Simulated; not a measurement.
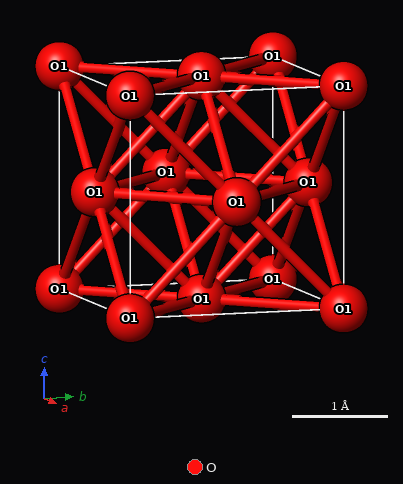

The structure as given in the input (ball-and-stick view of the cell 4 times as large as that of the calculation, set on its symmetry axes, seen slightly off an axis; atoms are numbered from 1 in the order of the input). Near neighbours in the crystal (not all of them lie inside the picture): O has 12 O at 1.67 Å.

## O: geometry relaxation

System: O (Fm-3m, 1 atom in the cell).
Method: DFT, PBE, all-electron LAPW, scalar-relativistic, no spin polarisation.

It belongs to a series of runs on one base structure; here: fcc relaxed under pressure, LAPW. Figures and captions count atoms from 1; the log counts them from 0 in places.

**The input**
```yaml
crystal:
  lattice:
    - [0.0, 1.1836595572, 1.1836595572]
    - [1.1836595572, 0.0, 1.1836595572]
    - [1.1836595572, 1.1836595572, 0.0]
  atoms:
    - { symbol: O, position: [0.0, 0.0, 0.0] }
kpoints:
  mp_grid: { grid: [25, 25, 25] }
scf:
  occupations: { method: fermi_dirac, width: 0.05 }
hamiltonian:
  xc: pbe
  pseudopotentials: { kind: all_electron, lapw: { basis_error: 0.0005 } }
output:
  forces: true
  stress: true
  eigenvalues: true
relax:
  f_tol: 0.005
  max_steps: 12
  cell: { p_target: 840.0, stress_tol: 0.42 }
```

Machine: 1 thread of Intel Xeon (Sapphire Rapids), 64 GiB of memory available, shared host.

Launched with:
```bash
dft run input.yaml --threads 1 --pin off --max-ram 3584MiB --backend cpu --events-out ev --progress --plain --runs-dir out
```

**Output**
```
The last accepted step is kept in [file] (removed where the run ends without a failure and the disk answers)
LAPW: plane waves up to 12.027 Å⁻¹, error target 5.0e-4 eV per atom; small_component_spin mean_spin; O in spheres of 0.812 Å, 8 of its electrons in bands, Dirac shells [] (how accurate: hamiltonian.pseudopotentials.lapw.basis_error, Limitations)
Engine: dft, x86_64-unknown-linux-gnu
Pseudopotentials: kind: all_electron
Pseudopotential: O, LAPW, valence charge 8, lapw/all_electron/scalar/gaussian/O, Koelling and Harmon's equation, gaussian nucleus
Functional definition: PBE
  parameter kappa = 0.804
  parameter beta = 0.06672455060314922
  exchange = pbe_x(kappa = kappa, mu = beta*pi^2/3)
  correlation = pbe_c(beta = beta)
Crystal: 1 atoms, lattice volume = 3.317 Å³
Basis set: ecut = 551.1513209448044 eV, 113 PW (Γ), exchange–correlation at level 2
Bands: 8, of which v1, the nominal top of the filled ones, is band 4 counted from 1 (3 counted from 0)
Symmetry: 48 space group operations
Space group: Fm-3m (ITA 225), of the structure as read, at distance tolerance 1.5e-5 Å
k-points: 455 of 15625
Non-local potential: O, projectors of the file, none
Initial density: superposition of atomic densities (chi_scale 0.1, normalization cell)
Initial wavefunctions: plane waves of lowest kinetic energy (no species holds an atomic orbital)
Functional: x = pbe(κ = 0.804, μ = 0.2195149727645171), c = pbe(β = 0.06672455060314922)
iter 1 solved again at ethr=6.83e-4 eV; its pass at ethr=1.00e-1 eV (dr2=5.46e-2 eV) is discarded
SCF iter   1: F=—  HF=-2037.611360 eV  |F-HF|=—  |Δ(HF+E_count)|=         —  Δρ=8.01e-2  dr2=5.46e-2  ethr=6.83e-4  ⟨swp⟩=2.6  Hψ=28906  notcnv=0
preconditioner: auto → none  [metal: Δε(μ)=0.019 eV  Ē_g=42.196 eV  σ=0.050 eV  W_gap=0.09  n_scr=0 (ndim 8)  ℏωp=49.9 eV  f_vac=0.000  D(μ)=0.36/eV (n_scr^D=0)]
SCF iter   2: F=—  HF=-2037.470998 eV  |F-HF|=—  |Δ(HF+E_count)|=   1.40e-1  Δρ=3.03e-2  dr2=7.91e-3  ethr=6.82e-4  ⟨swp⟩=2.0  Hψ=11384  notcnv=0
iter 3 solved again at ethr=2.35e-6 eV; its pass at ethr=9.89e-5 eV (dr2=1.88e-4 eV) is discarded
SCF iter   3: F=—  HF=-2037.462392 eV  |F-HF|=—  |Δ(HF+E_count)|=   8.61e-3  Δρ=4.71e-3  dr2=1.88e-4  ethr=2.35e-6  ⟨swp⟩=2.0  Hψ=18646  notcnv=0
SCF iter   4: F=—  HF=-2037.462607 eV  |F-HF|=—  |Δ(HF+E_count)|=   2.15e-4  Δρ=3.93e-5  dr2=6.69e-9  ethr=2.34e-6  ⟨swp⟩=2.0  Hψ=9550  notcnv=0
SCF iter   5: F=-2037.462608 eV  HF=-2037.462608 eV  |F-HF|=2.15e-9  |Δ(HF+E_count)|=   4.07e-7  Δρ=1.27e-5  dr2=8.81e-10  ethr=8.36e-11  ⟨swp⟩=3.9  Hψ=12121  notcnv=0
SCF 1 converged in 5 iterations: F = -2037.462608 eV  dr2 = 8.81e-10
relax step   1: F+E_penalty+E_count = -2037.46260754 eV  Δ(F+E_penalty+E_count) = +0.000e0 eV  max|allowed force component| = 0.000e0 eV/Å  Δτ_max = 0.0000 Å  P = +842.132 GPa  Ω = 3.317 Å³  (5 SCF iters, accepted)
Crystal: 1 atoms, lattice volume = 3.319 Å³
Basis set: ecut = 550.8539535627079 eV, 113 PW (Γ), exchange–correlation at level 2
Initial density: handed on by an earlier stage of this run
Initial wavefunctions: those handed on with the density
iter 1 solved again at ethr=6.77e-10 eV; its pass at ethr=1.00e-1 eV (dr2=5.42e-8 eV) is discarded
SCF iter   1: F=—  HF=-2037.476708 eV  |F-HF|=—  |Δ(HF+E_count)|=         —  Δρ=8.85e-5  dr2=6.52e-8  ethr=6.77e-10  ⟨swp⟩=5.6  Hψ=23297  notcnv=0
preconditioner: auto → none  [metal: Δε(μ)=0.033 eV  Ē_g=42.081 eV  σ=0.050 eV  W_gap=0.16  n_scr=0 (ndim 8)  ℏωp=49.9 eV  f_vac=0.000  D(μ)=0.34/eV (n_scr^D=0)]
SCF iter   2: F=-2037.476708 eV  HF=-2037.476708 eV  |F-HF|=1.87e-8  |Δ(HF+E_count)|=   1.21e-7  Δρ=3.34e-5  dr2=9.42e-9  ethr=6.77e-10  ⟨swp⟩=2.0  Hψ=9550  notcnv=0
SCF 2 converged in 2 iterations: F = -2037.476708 eV  dr2 = 9.42e-9
relax step   2: F+E_penalty+E_count = -2037.47670798 eV  Δ(F+E_penalty+E_count) = -1.410e-2 eV  max|allowed force component| = 0.000e0 eV/Å  Δτ_max = 0.0000 Å  P = +839.991 GPa  Ω = 3.319 Å³  (2 SCF iters, accepted)
iter 1 solved again at ethr=1.18e-10 eV; its pass at ethr=1.00e-1 eV (dr2=9.42e-9 eV) is discarded
SCF iter   1: F=—  HF=-2037.476708 eV  |F-HF|=—  |Δ(HF+E_count)|=         —  Δρ=3.34e-5  dr2=9.41e-9  ethr=1.18e-10  ⟨swp⟩=2.0  Hψ=17879  notcnv=0
SCF iter   2: F=-2037.476708 eV  HF=-2037.476708 eV  |F-HF|=9.11e-10  |Δ(HF+E_count)|=   2.84e-7  Δρ=1.39e-5  dr2=1.66e-9  ethr=1.18e-10  ⟨swp⟩=2.0  Hψ=9550  notcnv=0
SCF 3 converged in 2 iterations: F = -2037.476708 eV  dr2 = 1.66e-9
relax step   3: F+E_penalty+E_count = -2037.47670797 eV  Δ(F+E_penalty+E_count) = +1.736e-8 eV  max|allowed force component| = 0.000e0 eV/Å  Δτ_max = 0.0000 Å  P = +839.988 GPa  Ω = 3.319 Å³  stress off target by 1.21e-2 GPa  SCF on the basis re-selected at this cell (its energy is not comparable with the rows above)  (2 SCF iters)
basis re-selected at this cell: Δ(F+E_penalty+E_count) = +1.736e-8 eV, ΔP = -0.003 GPa vs the last step (what re-selecting the basis moved, after the strain that the cell walked since its last selection, with what the two solves' SCF thresholds leave and, on support functions, any second-order correction that the steps lacked; it is no measure of the basis error at this ecutwfc). This SCF's stress stands 1.21e-2 GPa from its target on what of the cell is left free (relax.cell.stress_tol is 4.20e-1 GPa) and its largest allowed force component is 0.00e0 eV/Å (relax.f_tol is 5.00e-3 eV/Å): within both
SCF converged after 2 iterations
Free energy (F): -2037.476708 eV
Harris-Foulkes:  -2037.476708 eV  (|F-HF|=9.11e-10)
Internal energy: -2037.473813 eV  (E = F + TS)
E sigma→0 (E₀):  -2037.475261 eV
Entropy (-TS):   -0.002895 eV (-2.895 meV/atom)
Fermi energy:    25.731008 eV
--- Per-component energies (eV) ---
  E_band       = -888.269651
  E_kinetic    = 2085.628073
  E_xc         = -236.815085
  E_electrostatic = -3886.286801  (all electrons and nuclei)
  E_smearing   = -0.002895  (= −TS)
  E_closure    = 0.000000  (closes the sum)
  E_atoms      = -2040.903503  (free atoms, spherical and without spin; not in F)
  Σ components = -2037.476708   (vs F -2037.476708, Δ=0.00e0)
  Basis errors (estimates in eV, not in F): energy 1.5e-4 per atom: plane waves 1.5e-4 (1.1e-4 summed), levels above the bands 0.0e0, relativity 1.6e-8, radial functions 8.6e-7, core shells 0.0e0; eigenvalues (radial functions only) 5.2e-5; not estimated: angular momenta, meshes, grids; target (lapw.basis_error) 5.0e-4; muffin-tin radii O 0.812 Å
--- Forces (eV/Å), atoms counted from 1 ---
  atom   1  O      0.00000000    -0.00000000    -0.00000000
  max |Σ_I F_I| component: 1.48e-31 eV/Å
--- Stress (GPa, compression-positive) ---
      839.987860      -0.000000       0.000000
       -0.000000     839.987860       0.000000
        0.000000       0.000000     839.987860
  P = ⅓ Tr σ = 839.9879 GPa (8399.879 kbar)
--- Band table (eV; the first three rows and the last of 455) ---
  k-point 0: bands = ["-483.1786", "-11.0863", "31.6744", "31.6744", "31.6744", "69.9290", "73.1839", "73.1839"]
  k-point 1: bands = ["-483.1786", "-10.9802", "31.3900", "31.6270", "31.6270", "69.9198", "71.9366", "73.3331"]
  k-point 2: bands = ["-483.1786", "-10.6622", "30.5475", "31.4896", "31.4896", "69.6293", "69.9243", "73.7378"]
  k-point 454: bands = ["-483.1786", "10.7369", "14.3455", "15.0417", "19.6677", "53.3115", "66.0023", "67.8738"]
--- Relaxed structure (2 steps of the walk, 2 accepted, 1 SCFs on fresh bases) ---
  F+E_penalty+E_count = -2037.47670797 eV   max|allowed force component| = 0.000e0 eV/Å   (the final SCF, on the basis selected at the relaxed cell)
  cell:  # Å, volume = 3.3194 Å³
    - [-1.2609988392200773e-34, 1.1839790014481533, 1.1839790014481533]
    - [1.1839790014481533, -7.643058049343385e-35, 1.1839790014481533]
    - [1.1839790014481533, 1.1839790014481533, 1.2844169003820034e-36]
  atoms:
    - { symbol: O, position: [0.0, 0.0, 0.0] }
```

**Trajectory as extended XYZ (Å, eV, eV/Å), 3 frames, from step=1 to step=3**
```
1
Lattice="0.0000 1.1837 1.1837 1.1837 0.0000 1.1837 1.1837 1.1837 0.0000" Properties=species:S:1:pos:R:3:forces:R:3 step=1 energy=-2037.46261 pressure_GPa=842.13
O     0.0000    0.0000    0.0000    0.0000   0.0000   0.0000
1
Lattice="0.0000 1.1840 1.1840 1.1840 0.0000 1.1840 1.1840 1.1840 0.0000" Properties=species:S:1:pos:R:3:forces:R:3 step=2 energy=-2037.47671 pressure_GPa=839.99
O     0.0000    0.0000    0.0000    0.0000   0.0000   0.0000
1
Lattice="0.0000 1.1840 1.1840 1.1840 0.0000 1.1840 1.1840 1.1840 0.0000" Properties=species:S:1:pos:R:3:forces:R:3 step=3 energy=-2037.47671 pressure_GPa=839.99
O     0.0000    0.0000    0.0000    0.0000   0.0000   0.0000
```

**Results in brief**

- outcome: converged
- space group (tolerance 0.01 Å): Fm-3m (225)
- electrons in bands (core shells apart): 8
- free energy: −2037.4767 eV
- Fermi energy: 25.731 eV
- pressure: 839.99 GPa
- final volume: 3.32 Å³
- largest force (length of the vector) at the end: under 0.001 eV/Å
- final cell: a = 1.674 Å, b = 1.674 Å, c = 1.674 Å, α = 60.00°, β = 60.00°, γ = 60.00°
- wall time: 21 s
- peak memory: 0.41 GiB

**Notes**

The cell was relaxed to the target pressure of the input; what is minimised is then the enthalpy E + pV.
